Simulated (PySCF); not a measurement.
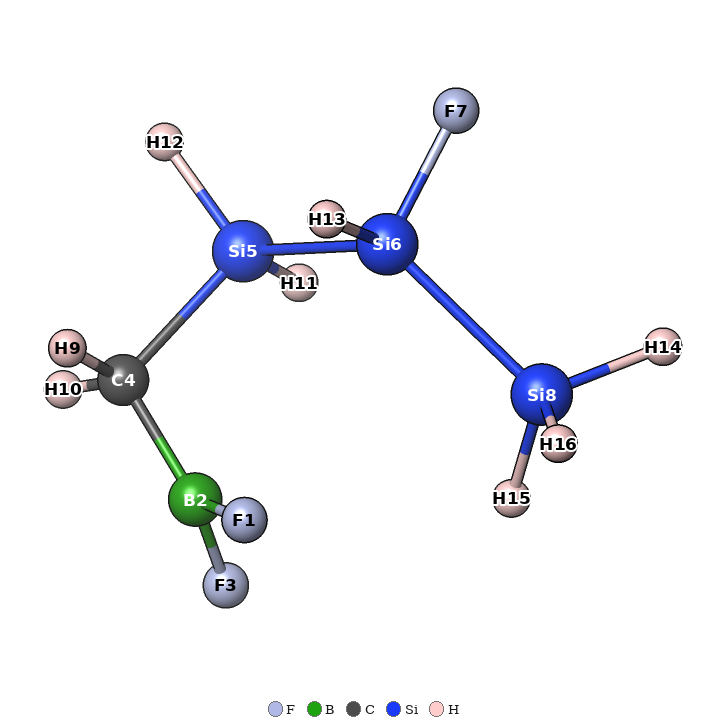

The computed structure is the end point of a GFN2-xTB optimisation. No frequency run is at hand to confirm it as a minimum. Electric field gradients from the ground-state density, PBE0/pcSseg-1 (PySCF 2.14.0), non-relativistic apart from any core potentials.

Give the largest field-gradient component, the quadrupole coupling constant and the asymmetry for 11B at B2 (Q = 40.59 mb).

```tsv
atom	V_zz (a.u.)	e²qQ/h (MHz)	η
B2	0.363	3.46	0.71
```

The geometry is semi-empirical. Around B, Si such bond lengths and angles can be off by a tenth of an ångström or more and by several degrees, and values that hang on the shape move with them.

Cost: the PBE0/pcSseg-1 NMR shielding run behind this (16 atoms in its input) needed 2.5 min on one thread of Intel Xeon at 2.5 GHz, with a peak memory of 0.88 GiB. The host was shared, so the time is rough.
